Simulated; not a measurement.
Run report: Al2Si2H6, molecular dynamics (part 1 of 4)

Al2Si2H6, computed with RKS revPBE-D4/def2-SVP.

It belongs to a series of runs on one base structure; here: dynamics from the highest image of the converged band. Figures and captions count atoms from 1; the log counts them from 0 in places.

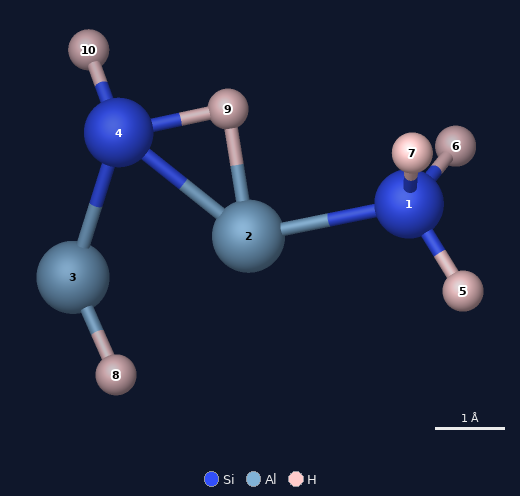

Fig. 1: The starting structure (ball-and-stick view, seen at a tilt; atoms are numbered from 1 in the order of the input). Sticks mark near contacts.

Input file:
```yaml
crystal:
  periodic: [false, false, false]
  atoms:
    - { symbol: Si, position_ang: [-1.41015, 1.10249, -1.282608] }
    - { symbol: Al, position_ang: [-0.174646, -0.602471, 0.025857] }
    - { symbol: Al, position_ang: [1.170921, -2.531292, 1.38337] }
    - { symbol: Si, position_ang: [1.970321, -0.296454, 1.145309] }
    - { symbol: H, position_ang: [-2.429848, 0.457539, -2.186798] }
    - { symbol: H, position_ang: [-2.140641, 2.050873, -0.36315] }
    - { symbol: H, position_ang: [-0.460058, 1.902085, -2.139382] }
    - { symbol: H, position_ang: [0.372494, -3.350808, 0.23141] }
    - { symbol: H, position_ang: [0.827428, 0.814474, 0.755804] }
    - { symbol: H, position_ang: [2.357279, 0.402363, 2.433187] }
basis:
  gaussian: { orbitals: def2-SVP }
hamiltonian:
  xc: revpbe
  dispersion: d4
md:
  timestep: 0.5
  n_steps: 200
  ensemble: nve
  temperature: 100.0
  initial_velocities: maxwell_boltzmann
  seed: 4232
```

Machine: 2 threads of Arm Neoverse V2, 24 GiB of memory available, shared host.

Run as:
```bash
dft run input.yaml --threads 2 --pin off --max-ram 3072MiB --backend cpu --events-out ev --progress --plain --runs-dir out
```

Log:
```
Engine: dft, aarch64-unknown-linux-gnu
Functional definition: revPBE
  parameter kappa = 1.245
  parameter beta = 0.06672455060314922
  exchange = pbe_x(kappa = kappa, mu = beta*pi^2/3)
  correlation = pbe_c(beta = beta)
1126 factors; their error is unknown
mean field evaluation 1: about -29026.7178 eV, gradient 2.2e1 eV
mean field evaluation 2: about -29021.0716 eV, gradient 3.7e1 eV
mean field evaluation 4: about -29029.2983 eV, gradient 2.0e0 eV
mean field evaluation 8: about -29029.3188 eV, gradient 1.7e-1 eV
mean field evaluation 16: about -29029.2262 eV, gradient 2.7e-4 eV
mean field -29029.22618646 eV, -1066.8043856364 hartree, gradient 1.7e-5 eV, S^2 0.000000; 0 other end points of the search recorded, 0 dependent functions left out
the calculation of the forces begins
reference -29029.22624190 eV, -1066.8043876736 hartree; 30, 30 occupied and 72, 72 virtual orbitals, 1126 factors
md step     0: t =     0.00 fs  T =   100.0 K  F+E_penalty+E_count = -29029.81009368 eV  E_kin = 0.103408 eV  conserved = -29029.70668568 eV  (28 SCF iters)
these checks for a lower state are left out or cut short: starts, cluster_reference, orbital_swaps, neighbouring_geometries, increment
1126 factors; their error is unknown
mean field -29029.22462597 eV, -1066.8043282891 hartree, gradient 1.6e-5 eV, S^2 0.000000; 0 other end points of the search recorded, 0 dependent functions left out
the calculation of the forces begins
reference -29029.22468134 eV, -1066.8043303240 hartree; 30, 30 occupied and 72, 72 virtual orbitals, 1126 factors
md step     1: t =     0.50 fs  T =    98.9 K  F+E_penalty+E_count = -29029.80891926 eV  E_kin = 0.102241 eV  conserved = -29029.70667814 eV  (32 SCF iters, 3 dispersion substeps)
[... from here on the SCF iterations and repeated set-up lines of each step are left out, up to the last step ...]
md step     2: t =     1.00 fs  T =    95.6 K  F+E_penalty+E_count = -29029.80553381 eV  E_kin = 0.098882 eV  conserved = -29029.70665174 eV  (31 SCF iters, 3 dispersion substeps)
md step     3: t =     1.50 fs  T =    90.7 K  F+E_penalty+E_count = -29029.80036550 eV  E_kin = 0.093757 eV  conserved = -29029.70660818 eV  (32 SCF iters, 3 dispersion substeps)
md step     4: t =     2.00 fs  T =    84.7 K  F+E_penalty+E_count = -29029.79410450 eV  E_kin = 0.087550 eV  conserved = -29029.70655490 eV  (32 SCF iters, 3 dispersion substeps)
md step     5: t =     2.50 fs  T =    78.4 K  F+E_penalty+E_count = -29029.78759720 eV  E_kin = 0.081097 eV  conserved = -29029.70650020 eV  (24 SCF iters, 3 dispersion substeps)
md step     6: t =     3.00 fs  T =    72.8 K  F+E_penalty+E_count = -29029.78171041 eV  E_kin = 0.075257 eV  conserved = -29029.70645343 eV  (25 SCF iters, 3 dispersion substeps)
md step     7: t =     3.50 fs  T =    68.4 K  F+E_penalty+E_count = -29029.77718290 eV  E_kin = 0.070760 eV  conserved = -29029.70642290 eV  (25 SCF iters, 3 dispersion substeps)
md step     8: t =     4.00 fs  T =    65.8 K  F+E_penalty+E_count = -29029.77449655 eV  E_kin = 0.068083 eV  conserved = -29029.70641377 eV  (25 SCF iters, 3 dispersion substeps)
md step     9: t =     4.50 fs  T =    65.1 K  F+E_penalty+E_count = -29029.77379569 eV  E_kin = 0.067369 eV  conserved = -29029.70642705 eV  (25 SCF iters, 3 dispersion substeps)
md step    10: t =     5.00 fs  T =    66.2 K  F+E_penalty+E_count = -29029.77487222 eV  E_kin = 0.068413 eV  conserved = -29029.70645928 eV  (25 SCF iters, 3 dispersion substeps)
md step    11: t =     5.50 fs  T =    68.4 K  F+E_penalty+E_count = -29029.77721881 eV  E_kin = 0.070715 eV  conserved = -29029.70650355 eV  (25 SCF iters, 3 dispersion substeps)
md step    12: t =     6.00 fs  T =    71.2 K  F+E_penalty+E_count = -29029.78013623 eV  E_kin = 0.073585 eV  conserved = -29029.70655117 eV  (24 SCF iters, 3 dispersion substeps)
md step    13: t =     6.50 fs  T =    73.8 K  F+E_penalty+E_count = -29029.78286911 eV  E_kin = 0.076275 eV  conserved = -29029.70659365 eV  (24 SCF iters, 3 dispersion substeps)
md step    14: t =     7.00 fs  T =    75.5 K  F+E_penalty+E_count = -29029.78474114 eV  E_kin = 0.078117 eV  conserved = -29029.70662449 eV  (32 SCF iters, 3 dispersion substeps)
md step    15: t =     7.50 fs  T =    76.0 K  F+E_penalty+E_count = -29029.78526270 eV  E_kin = 0.078624 eV  conserved = -29029.70663908 eV  (32 SCF iters, 3 dispersion substeps)
md step    16: t =     8.00 fs  T =    75.0 K  F+E_penalty+E_count = -29029.78419882 eV  E_kin = 0.077562 eV  conserved = -29029.70663639 eV  (31 SCF iters, 3 dispersion substeps)
md step    17: t =     8.50 fs  T =    72.5 K  F+E_penalty+E_count = -29029.78158638 eV  E_kin = 0.074969 eV  conserved = -29029.70661719 eV  (32 SCF iters, 3 dispersion substeps)
md step    18: t =     9.00 fs  T =    68.8 K  F+E_penalty+E_count = -29029.77771224 eV  E_kin = 0.071126 eV  conserved = -29029.70658665 eV  (32 SCF iters, 3 dispersion substeps)
md step    19: t =     9.50 fs  T =    64.3 K  F+E_penalty+E_count = -29029.77305030 eV  E_kin = 0.066501 eV  conserved = -29029.70654939 eV  (30 SCF iters, 3 dispersion substeps)
md step    20: t =    10.00 fs  T =    59.6 K  F+E_penalty+E_count = -29029.76818388 eV  E_kin = 0.061673 eV  conserved = -29029.70651090 eV  (24 SCF iters, 3 dispersion substeps)
md step    21: t =    10.50 fs  T =    55.4 K  F+E_penalty+E_count = -29029.76371772 eV  E_kin = 0.057241 eV  conserved = -29029.70647629 eV  (24 SCF iters, 3 dispersion substeps)
md step    22: t =    11.00 fs  T =    52.0 K  F+E_penalty+E_count = -29029.76019442 eV  E_kin = 0.053744 eV  conserved = -29029.70645045 eV  (24 SCF iters, 3 dispersion substeps)
md step    23: t =    11.50 fs  T =    49.9 K  F+E_penalty+E_count = -29029.75802204 eV  E_kin = 0.051586 eV  conserved = -29029.70643639 eV  (24 SCF iters, 3 dispersion substeps)
md step    24: t =    12.00 fs  T =    49.3 K  F+E_penalty+E_count = -29029.75742326 eV  E_kin = 0.050987 eV  conserved = -29029.70643587 eV  (24 SCF iters, 3 dispersion substeps)
md step    25: t =    12.50 fs  T =    50.2 K  F+E_penalty+E_count = -29029.75840737 eV  E_kin = 0.051959 eV  conserved = -29029.70644874 eV  (25 SCF iters, 3 dispersion substeps)
md step    26: t =    13.00 fs  T =    52.5 K  F+E_penalty+E_count = -29029.76077025 eV  E_kin = 0.054297 eV  conserved = -29029.70647357 eV  (25 SCF iters, 3 dispersion substeps)
md step    27: t =    13.50 fs  T =    55.7 K  F+E_penalty+E_count = -29029.76412046 eV  E_kin = 0.057613 eV  conserved = -29029.70650727 eV  (25 SCF iters, 3 dispersion substeps)
md step    28: t =    14.00 fs  T =    59.4 K  F+E_penalty+E_count = -29029.76793029 eV  E_kin = 0.061385 eV  conserved = -29029.70654481 eV  (25 SCF iters, 3 dispersion substeps)
md step    29: t =    14.50 fs  T =    62.9 K  F+E_penalty+E_count = -29029.77160972 eV  E_kin = 0.065029 eV  conserved = -29029.70658105 eV  (25 SCF iters, 3 dispersion substeps)
md step    30: t =    15.00 fs  T =    65.7 K  F+E_penalty+E_count = -29029.77459108 eV  E_kin = 0.067981 eV  conserved = -29029.70661041 eV  (31 SCF iters, 3 dispersion substeps)
md step    31: t =    15.50 fs  T =    67.5 K  F+E_penalty+E_count = -29029.77641719 eV  E_kin = 0.069790 eV  conserved = -29029.70662743 eV  (31 SCF iters, 3 dispersion substeps)
md step    32: t =    16.00 fs  T =    67.9 K  F+E_penalty+E_count = -29029.77682189 eV  E_kin = 0.070192 eV  conserved = -29029.70663003 eV  (32 SCF iters, 3 dispersion substeps)
md step    33: t =    16.50 fs  T =    66.9 K  F+E_penalty+E_count = -29029.77577900 eV  E_kin = 0.069164 eV  conserved = -29029.70661531 eV  (32 SCF iters, 3 dispersion substeps)
md step    34: t =    17.00 fs  T =    64.7 K  F+E_penalty+E_count = -29029.77352478 eV  E_kin = 0.066939 eV  conserved = -29029.70658561 eV  (32 SCF iters, 3 dispersion substeps)
md step    35: t =    17.50 fs  T =    61.9 K  F+E_penalty+E_count = -29029.77052731 eV  E_kin = 0.063981 eV  conserved = -29029.70654617 eV  (25 SCF iters, 3 dispersion substeps)
md step    36: t =    18.00 fs  T =    58.9 K  F+E_penalty+E_count = -29029.76741165 eV  E_kin = 0.060908 eV  conserved = -29029.70650356 eV  (25 SCF iters, 3 dispersion substeps)
md step    37: t =    18.50 fs  T =    56.5 K  F+E_penalty+E_count = -29029.76485169 eV  E_kin = 0.058386 eV  conserved = -29029.70646565 eV  (25 SCF iters, 3 dispersion substeps)
md step    38: t =    19.00 fs  T =    55.1 K  F+E_penalty+E_count = -29029.76344499 eV  E_kin = 0.057005 eV  conserved = -29029.70643982 eV  (25 SCF iters, 3 dispersion substeps)
md step    39: t =    19.50 fs  T =    55.3 K  F+E_penalty+E_count = -29029.76359814 eV  E_kin = 0.057167 eV  conserved = -29029.70643107 eV  (24 SCF iters, 3 dispersion substeps)
md step    40: t =    20.00 fs  T =    57.1 K  F+E_penalty+E_count = -29029.76544904 eV  E_kin = 0.059008 eV  conserved = -29029.70644071 eV  (25 SCF iters, 3 dispersion substeps)
md step    41: t =    20.50 fs  T =    60.3 K  F+E_penalty+E_count = -29029.76884497 eV  E_kin = 0.062379 eV  conserved = -29029.70646640 eV  (25 SCF iters, 3 dispersion substeps)
md step    42: t =    21.00 fs  T =    64.7 K  F+E_penalty+E_count = -29029.77338013 eV  E_kin = 0.066878 eV  conserved = -29029.70650245 eV  (29 SCF iters, 3 dispersion substeps)
md step    43: t =    21.50 fs  T =    69.6 K  F+E_penalty+E_count = -29029.77848408 eV  E_kin = 0.071943 eV  conserved = -29029.70654140 eV  (25 SCF iters, 3 dispersion substeps)
md step    44: t =    22.00 fs  T =    74.4 K  F+E_penalty+E_count = -29029.78353834 eV  E_kin = 0.076963 eV  conserved = -29029.70657556 eV  (25 SCF iters, 3 dispersion substeps)
md step    45: t =    22.50 fs  T =    78.7 K  F+E_penalty+E_count = -29029.78799585 eV  E_kin = 0.081397 eV  conserved = -29029.70659886 eV  (31 SCF iters, 3 dispersion substeps)
md step    46: t =    23.00 fs  T =    82.1 K  F+E_penalty+E_count = -29029.79147830 eV  E_kin = 0.084870 eV  conserved = -29029.70660809 eV  (31 SCF iters, 3 dispersion substeps)
md step    47: t =    23.50 fs  T =    84.4 K  F+E_penalty+E_count = -29029.79383491 eV  E_kin = 0.087233 eV  conserved = -29029.70660240 eV  (30 SCF iters, 3 dispersion substeps)
md step    48: t =    24.00 fs  T =    85.7 K  F+E_penalty+E_count = -29029.79515680 eV  E_kin = 0.088575 eV  conserved = -29029.70658140 eV  (30 SCF iters, 3 dispersion substeps)
md step    49: t =    24.50 fs  T =    86.3 K  F+E_penalty+E_count = -29029.79575876 eV  E_kin = 0.089208 eV  conserved = -29029.70655067 eV  (31 SCF iters, 3 dispersion substeps)
md step    50: t =    25.00 fs  T =    86.7 K  F+E_penalty+E_count = -29029.79611758 eV  E_kin = 0.089603 eV  conserved = -29029.70651435 eV  (31 SCF iters, 3 dispersion substeps)
md step    51: t =    25.50 fs  T =    87.3 K  F+E_penalty+E_count = -29029.79680169 eV  E_kin = 0.090324 eV  conserved = -29029.70647749 eV  (31 SCF iters, 3 dispersion substeps)
md step    52: t =    26.00 fs  T =    88.9 K  F+E_penalty+E_count = -29029.79839078 eV  E_kin = 0.091946 eV  conserved = -29029.70644455 eV  (31 SCF iters, 3 dispersion substeps)
md step    53: t =    26.50 fs  T =    91.9 K  F+E_penalty+E_count = -29029.80140136 eV  E_kin = 0.094982 eV  conserved = -29029.70641982 eV  (25 SCF iters, 3 dispersion substeps)
md step    54: t =    27.00 fs  T =    96.5 K  F+E_penalty+E_count = -29029.80622304 eV  E_kin = 0.099817 eV  conserved = -29029.70640618 eV  (24 SCF iters, 3 dispersion substeps)
md step    55: t =    27.50 fs  T =   103.2 K  F+E_penalty+E_count = -29029.81307372 eV  E_kin = 0.106669 eV  conserved = -29029.70640499 eV  (31 SCF iters, 3 dispersion substeps)
md step    56: t =    28.00 fs  T =   111.8 K  F+E_penalty+E_count = -29029.82197626 eV  E_kin = 0.115560 eV  conserved = -29029.70641615 eV  (30 SCF iters, 3 dispersion substeps)
md step    57: t =    28.50 fs  T =   122.2 K  F+E_penalty+E_count = -29029.83275840 eV  E_kin = 0.126320 eV  conserved = -29029.70643824 eV  (30 SCF iters, 3 dispersion substeps)
md step    58: t =    29.00 fs  T =   134.0 K  F+E_penalty+E_count = -29029.84507598 eV  E_kin = 0.138607 eV  conserved = -29029.70646868 eV  (30 SCF iters, 3 dispersion substeps)
md step    59: t =    29.50 fs  T =   146.9 K  F+E_penalty+E_count = -29029.85845734 eV  E_kin = 0.151954 eV  conserved = -29029.70650292 eV  (31 SCF iters, 3 dispersion substeps)
md step    60: t =    30.00 fs  T =   160.4 K  F+E_penalty+E_count = -29029.87236896 eV  E_kin = 0.165833 eV  conserved = -29029.70653628 eV  (30 SCF iters, 3 dispersion substeps)
md step    61: t =    30.50 fs  T =   173.8 K  F+E_penalty+E_count = -29029.88629213 eV  E_kin = 0.179728 eV  conserved = -29029.70656364 eV  (31 SCF iters, 3 dispersion substeps)
md step    62: t =    31.00 fs  T =   186.9 K  F+E_penalty+E_count = -29029.89980570 eV  E_kin = 0.193225 eV  conserved = -29029.70658064 eV  (29 SCF iters, 3 dispersion substeps)
md step    63: t =    31.50 fs  T =   199.3 K  F+E_penalty+E_count = -29029.91265961 eV  E_kin = 0.206077 eV  conserved = -29029.70658213 eV  (30 SCF iters, 3 dispersion substeps)
md step    64: t =    32.00 fs  T =   211.1 K  F+E_penalty+E_count = -29029.92483618 eV  E_kin = 0.218269 eV  conserved = -29029.70656767 eV  (30 SCF iters, 3 dispersion substeps)
md step    65: t =    32.50 fs  T =   222.5 K  F+E_penalty+E_count = -29029.93657041 eV  E_kin = 0.230032 eV  conserved = -29029.70653825 eV  (30 SCF iters, 3 dispersion substeps)
md step    66: t =    33.00 fs  T =   233.9 K  F+E_penalty+E_count = -29029.94833385 eV  E_kin = 0.241835 eV  conserved = -29029.70649858 eV  (30 SCF iters, 3 dispersion substeps)
md step    67: t =    33.50 fs  T =   245.9 K  F+E_penalty+E_count = -29029.96076859 eV  E_kin = 0.254313 eV  conserved = -29029.70645520 eV  (30 SCF iters, 3 dispersion substeps)
md step    68: t =    34.00 fs  T =   259.3 K  F+E_penalty+E_count = -29029.97458271 eV  E_kin = 0.268166 eV  conserved = -29029.70641654 eV  (31 SCF iters, 3 dispersion substeps)
md step    69: t =    34.50 fs  T =   274.7 K  F+E_penalty+E_count = -29029.99041830 eV  E_kin = 0.284027 eV  conserved = -29029.70639124 eV  (30 SCF iters, 3 dispersion substeps)
md step    70: t =    35.00 fs  T =   292.4 K  F+E_penalty+E_count = -29030.00871676 eV  E_kin = 0.302330 eV  conserved = -29029.70638706 eV  (30 SCF iters, 3 dispersion substeps)
md step    71: t =    35.50 fs  T =   312.5 K  F+E_penalty+E_count = -29030.02960532 eV  E_kin = 0.323197 eV  conserved = -29029.70640831 eV  (29 SCF iters, 3 dispersion substeps)
md step    72: t =    36.00 fs  T =   335.0 K  F+E_penalty+E_count = -29030.05283065 eV  E_kin = 0.346375 eV  conserved = -29029.70645537 eV  (30 SCF iters, 3 dispersion substeps)
md step    73: t =    36.50 fs  T =   359.0 K  F+E_penalty+E_count = -29030.07775182 eV  E_kin = 0.371226 eV  conserved = -29029.70652578 eV  (30 SCF iters, 3 dispersion substeps)
md step    74: t =    37.00 fs  T =   383.7 K  F+E_penalty+E_count = -29030.10338824 eV  E_kin = 0.396774 eV  conserved = -29029.70661466 eV  (30 SCF iters, 3 dispersion substeps)
md step    75: t =    37.50 fs  T =   407.9 K  F+E_penalty+E_count = -29030.12850801 eV  E_kin = 0.421792 eV  conserved = -29029.70671634 eV  (30 SCF iters, 3 dispersion substeps)
md step    76: t =    38.00 fs  T =   430.2 K  F+E_penalty+E_count = -29030.15173269 eV  E_kin = 0.444907 eV  conserved = -29029.70682592 eV  (31 SCF iters, 3 dispersion substeps)
md step    77: t =    38.50 fs  T =   449.4 K  F+E_penalty+E_count = -29030.17163590 eV  E_kin = 0.464696 eV  conserved = -29029.70693994 eV  (31 SCF iters, 3 dispersion substeps)
md step    78: t =    39.00 fs  T =   464.0 K  F+E_penalty+E_count = -29030.18682040 eV  E_kin = 0.479766 eV  conserved = -29029.70705447 eV  (29 SCF iters, 3 dispersion substeps)
md step    79: t =    39.50 fs  T =   472.7 K  F+E_penalty+E_count = -29030.19597879 eV  E_kin = 0.488813 eV  conserved = -29029.70716602 eV  (29 SCF iters, 3 dispersion substeps)
md step    80: t =    40.00 fs  T =   474.5 K  F+E_penalty+E_count = -29030.19794115 eV  E_kin = 0.490675 eV  conserved = -29029.70726626 eV  (31 SCF iters, 3 dispersion substeps)
md step    81: t =    40.50 fs  T =   468.4 K  F+E_penalty+E_count = -29030.19173810 eV  E_kin = 0.484396 eV  conserved = -29029.70734194 eV  (31 SCF iters, 3 dispersion substeps)
md step    82: t =    41.00 fs  T =   453.9 K  F+E_penalty+E_count = -29030.17670977 eV  E_kin = 0.469338 eV  conserved = -29029.70737217 eV  (29 SCF iters, 3 dispersion substeps)
md step    83: t =    41.50 fs  T =   430.8 K  F+E_penalty+E_count = -29030.15275860 eV  E_kin = 0.445431 eV  conserved = -29029.70732788 eV  (30 SCF iters, 3 dispersion substeps)
md step    84: t =    42.00 fs  T =   400.0 K  F+E_penalty+E_count = -29030.12083785 eV  E_kin = 0.413657 eV  conserved = -29029.70718050 eV  (30 SCF iters, 3 dispersion substeps)
md step    85: t =    42.50 fs  T =   364.2 K  F+E_penalty+E_count = -29030.08353396 eV  E_kin = 0.376615 eV  conserved = -29029.70691934 eV  (30 SCF iters, 3 dispersion substeps)
md step    86: t =    43.00 fs  T =   327.6 K  F+E_penalty+E_count = -29030.04530810 eV  E_kin = 0.338739 eV  conserved = -29029.70656939 eV  (30 SCF iters, 3 dispersion substeps)
md step    87: t =    43.50 fs  T =   295.8 K  F+E_penalty+E_count = -29030.01203412 eV  E_kin = 0.305838 eV  conserved = -29029.70619597 eV  (31 SCF iters, 3 dispersion substeps)
md step    88: t =    44.00 fs  T =   274.6 K  F+E_penalty+E_count = -29029.98985545 eV  E_kin = 0.283961 eV  conserved = -29029.70589452 eV  (30 SCF iters, 3 dispersion substeps)
md step    89: t =    44.50 fs  T =   268.8 K  F+E_penalty+E_count = -29029.98366614 eV  E_kin = 0.277910 eV  conserved = -29029.70575663 eV  (29 SCF iters, 3 dispersion substeps)
md step    90: t =    45.00 fs  T =   280.3 K  F+E_penalty+E_count = -29029.99571163 eV  E_kin = 0.289876 eV  conserved = -29029.70583526 eV  (30 SCF iters, 3 dispersion substeps)
md step    91: t =    45.50 fs  T =   308.2 K  F+E_penalty+E_count = -29030.02482658 eV  E_kin = 0.318710 eV  conserved = -29029.70611708 eV  (31 SCF iters, 3 dispersion substeps)
md step    92: t =    46.00 fs  T =   348.3 K  F+E_penalty+E_count = -29030.06665444 eV  E_kin = 0.360127 eV  conserved = -29029.70652732 eV  (31 SCF iters, 3 dispersion substeps)
md step    93: t =    46.50 fs  T =   394.4 K  F+E_penalty+E_count = -29030.11477346 eV  E_kin = 0.407812 eV  conserved = -29029.70696152 eV  (30 SCF iters, 3 dispersion substeps)
md step    94: t =    47.00 fs  T =   440.0 K  F+E_penalty+E_count = -29030.16227488 eV  E_kin = 0.454952 eV  conserved = -29029.70732327 eV  (29 SCF iters, 3 dispersion substeps)
md step    95: t =    47.50 fs  T =   479.3 K  F+E_penalty+E_count = -29030.20322552 eV  E_kin = 0.495672 eV  conserved = -29029.70755397 eV  (29 SCF iters, 3 dispersion substeps)
md step    96: t =    48.00 fs  T =   508.6 K  F+E_penalty+E_count = -29030.23360113 eV  E_kin = 0.525963 eV  conserved = -29029.70763839 eV  (29 SCF iters, 3 dispersion substeps)
md step    97: t =    48.50 fs  T =   526.1 K  F+E_penalty+E_count = -29030.25158148 eV  E_kin = 0.543985 eV  conserved = -29029.70759652 eV  (30 SCF iters, 3 dispersion substeps)
md step    98: t =    49.00 fs  T =   531.7 K  F+E_penalty+E_count = -29030.25731824 eV  E_kin = 0.549853 eV  conserved = -29029.70746510 eV  (30 SCF iters, 3 dispersion substeps)
md step    99: t =    49.50 fs  T =   527.2 K  F+E_penalty+E_count = -29030.25241247 eV  E_kin = 0.545126 eV  conserved = -29029.70728621 eV  (30 SCF iters, 3 dispersion substeps)
md step   100: t =    50.00 fs  T =   514.7 K  F+E_penalty+E_count = -29030.23931409 eV  E_kin = 0.532218 eV  conserved = -29029.70709582 eV  (30 SCF iters, 3 dispersion substeps)
```

Time and hardware: the revPBE-D4/def2-SVP dynamics run behind this (10 atoms in its input) took 6.5 min of wall time on 2 threads of Arm Neoverse V2. The machine was shared with other jobs. The program was a development build.
